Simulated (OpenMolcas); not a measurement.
# One shape, several levels: PbO (SMILES [O][Pb])

We compute a comparison of 3 runs (SVWN5/def2-TZVP, TPSS/def2-TZVP, revPBE/def2-TZVP) of PbO. 

The calculation is run with OpenMolcas 26.06.

### Step 1. The system as given

The species is PbO (2 atoms), meant as a singlet with charge 0. As SMILES, `[O][Pb]`. The bond length is the measured one.

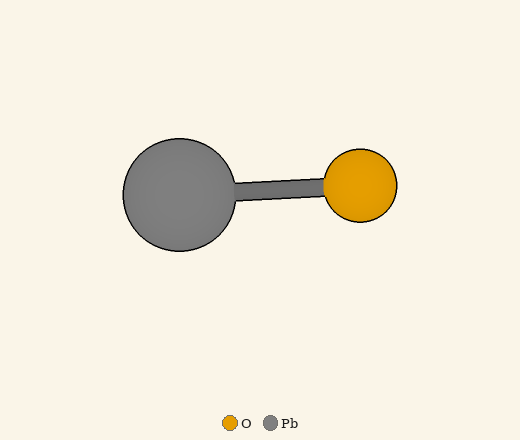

Viewed from a chosen angle; oxygen amber, lead grey.

### Step 2. Energy and gradient at SVWN5/def2-TZVP (core potential) (run 1)

File calc.input:

```
>>> EXPORT MOLCAS_PRINT=2

&GATEWAY
  BasLib=$CurrDir
  Coord
  2
  angstrom
  O        0.000000       0.000000       0.000000
  Pb       0.000000       0.000000       1.921813
  Basis=def2-TZVP
  Group=NoSym

&SEWARD
  GridInput
  Grid=UltraFine
  End of Grid

&SCF
  KSDFT=SVWN5
  Thresholds=1e-10 1e-07 1e-07 1e-05
  PrOrbitals=1 1

&ALASKA
```

The basis set def2-TZVP is read from a file made from the Basis Set Exchange's data (not shown).

Launch:

```console
export MOLCAS_MEM=1860
pymolcas calc.input > calc.log
```

What it wrote:

```text
--- Start Module: gateway ---
[...]
--- Stop Module: gateway /rc=_RC_ALL_IS_WELL_ ---
[...]
      Basis functions           81
[...]
--- Start Module: scf ---
[...]
       Convergence after  23 Iterations
[...]
::    Total KS-DFT energy                            -267.3379381873
[...]
      Total spin, S                                     0.0000000000
[...]
      Total electronic charge=   30.000000
      Total            charge=   -0.000000
[...]
      Dipole Moment (debye):
      Origin of the operator (angstrom)=    0.0000    0.0000    1.7846
                   X= -1.0609E-15               Y= -6.1882E-17               Z=  4.2556E+00           Total=  4.2556E+00
      Quadrupole Moment (debye*angstrom):
[...]
--- Stop Module: scf /rc=_RC_ALL_IS_WELL_ ---
[...]
--- Start Module: alaska ---
[...]
 *              Molecular gradients               *
 **************************************************
  Irreducible representation: a
 ------------------------------------------------------------------------------------------
                              X                       Y                       Z
 ------------------------------------------------------------------------------------------
  O1               -3.18780434599575E-15   -2.12985701305504E-16   -4.57640809669968E-03
  PB2               3.19721665882371E-15    2.40991197962281E-16    4.57640809669613E-03
 ------------------------------------------------------------------------------------------
--- Stop Module: alaska /rc=_RC_ALL_IS_WELL_ ---
[...]
```

It took 13 s on 1 thread of Arm Neoverse V1, shared host; peak memory 0.45 GiB.

### Step 3. Energy and gradient at TPSS/def2-TZVP (core potential) (run 2)

File run.inp:

```
&GATEWAY
BasLib = $CurrDir
Coord
2
angstrom
O        0.000000       0.000000       0.000000
Pb       0.000000       0.000000       1.921813
Basis = def2-TZVP
Group = NoSym
&SEWARD
GridInput
Grid=UltraFine
End of Grid
&SCF
KSDFT = 2
1.0 MGGA_X_TPSS
1.0 MGGA_C_TPSS
Thresholds = 1e-10 1e-07 1e-07 1e-05
PrOrbitals = 1
&ALASKA
```

The basis set def2-TZVP is read from a file made from the Basis Set Exchange's data (not shown).

Launch:

```console
export MOLCAS_MEM=1860
pymolcas run.inp > run.log
```

What it wrote:

```text
--- Start Module: gateway ---
[...]
--- Stop Module: gateway /rc=_RC_ALL_IS_WELL_ ---
[...]
      Basis functions           81
[...]
--- Start Module: scf ---
[...]
       Convergence after  23 Iterations
[...]
::    Total KS-DFT energy                            -268.0737391360
[...]
      Total spin, S                                     0.0000000000
[...]
      Total electronic charge=   30.000000
      Total            charge=   -0.000000
[...]
      Dipole Moment (debye):
      Origin of the operator (angstrom)=    0.0000    0.0000    1.7846
                   X= -1.9661E-15               Y= -9.3395E-16               Z=  4.3384E+00           Total=  4.3384E+00
      Quadrupole Moment (debye*angstrom):
[...]
--- Stop Module: scf /rc=_RC_ALL_IS_WELL_ ---
[...]
--- Start Module: alaska ---
[...]
 *              Molecular gradients               *
 **************************************************
  Irreducible representation: a
 ------------------------------------------------------------------------------------------
                              X                       Y                       Z
 ------------------------------------------------------------------------------------------
  O1                1.50121501086902E-16    1.18979839470388E-14    6.76986385819234E-03
  PB2              -1.59750634083426E-16   -1.18778448883766E-14   -6.76986385818523E-03
 ------------------------------------------------------------------------------------------
--- Stop Module: alaska /rc=_RC_ALL_IS_WELL_ ---
[...]
```

Wall time 22 s (1 thread of Arm Neoverse V1, shared host); peak memory 0.45 GiB.

### Step 4. Energy and gradient at revPBE/def2-TZVP (core potential) (run 3)

File run.input:

```
&gateway
  baslib=$CurrDir
  basisset
  O.def2-TZVP....
  O1 0.000000 0.000000 0.000000 angstrom
  End of Basis
  basisset
  Pb.def2-TZVP....
  Pb2 0.000000 0.000000 1.921813 angstrom
  End of Basis

&seward
  gridinput
  Grid=UltraFine
  End of Grid

&scf
  ksdft=revPBE
  thresholds=1e-10 1e-07 1e-07 1e-05
  prorbitals=0

&alaska
```

The basis set def2-TZVP is read from a file made from the Basis Set Exchange's data (not shown).

Launch:

```console
export MOLCAS_MEM=1860
pymolcas run.input > run.log
```

What it wrote:

```text
--- Start Module: gateway ---
[...]
--- Stop Module: gateway /rc=_RC_ALL_IS_WELL_ ---
[...]
      Basis functions           81
[...]
--- Start Module: scf ---
[...]
       Convergence after  20 Iterations
[...]
::    Total KS-DFT energy                            -268.1828240075
[...]
      Total spin, S                                     0.0000000000
[...]
      Total electronic charge=   30.000000
      Total            charge=   -0.000000
[...]
      Dipole Moment (debye):
      Origin of the operator (angstrom)=    0.0000    0.0000    1.7846
                   X=  1.0519E-15               Y= -3.8392E-16               Z=  4.2344E+00           Total=  4.2344E+00
      Quadrupole Moment (debye*angstrom):
[...]
--- Stop Module: scf /rc=_RC_ALL_IS_WELL_ ---
[...]
--- Start Module: alaska ---
[...]
 *              Molecular gradients               *
 **************************************************
  Irreducible representation: a
 ------------------------------------------------------------------------------------------
                              X                       Y                       Z
 ------------------------------------------------------------------------------------------
  O1                2.06897853272635E-15   -3.06014075974676E-15    1.32770641121169E-02
  PB2              -2.06369983663395E-15    3.06207820120263E-15   -1.32770641121169E-02
 ------------------------------------------------------------------------------------------
--- Stop Module: alaska /rc=_RC_ALL_IS_WELL_ ---
[...]
```

Run time: 15 s. Hardware: 1 thread of Arm Neoverse V1, shared host; peak memory 0.45 GiB.

### Step 5. All runs side by side

```tsv
run	level	energy (Eh)	dipole moment (D)	HOMO energy (eV)	LUMO energy (eV)	wall time
1	SVWN5/def2-TZVP (core potential)	-267.337938	4.26	-6.37	-3.15	13 s
2	TPSS/def2-TZVP (core potential)	-268.073739	4.34	-6.11	-2.76	22 s
3	revPBE/def2-TZVP (core potential)	-268.182824	4.23	-6.01	-2.77	15 s
```

### Step 6. Outcome

| quantity | value |
| --- | --- |
| run 3: total energy | -268.18282 Eh |
| run 3: dipole moment | 4.23 D |
| run 3: HOMO energy | -6.01 eV |
| run 3: LUMO energy | -2.77 eV |
| run 3: HOMO–LUMO gap | 3.24 eV |
| run 3: largest force on an atom | 0.683 eV/Å |

In words: The dipole moment (its size) runs from 4.23 D (revPBE/def2-TZVP) to 4.34 D (TPSS/def2-TZVP). The HOMO–LUMO gap runs from 3.22 eV (SVWN5/def2-TZVP) to 3.35 eV (TPSS/def2-TZVP). Totals of different functionals can't be ranked against each other. All runs together took 50 s, the longest 22 s.
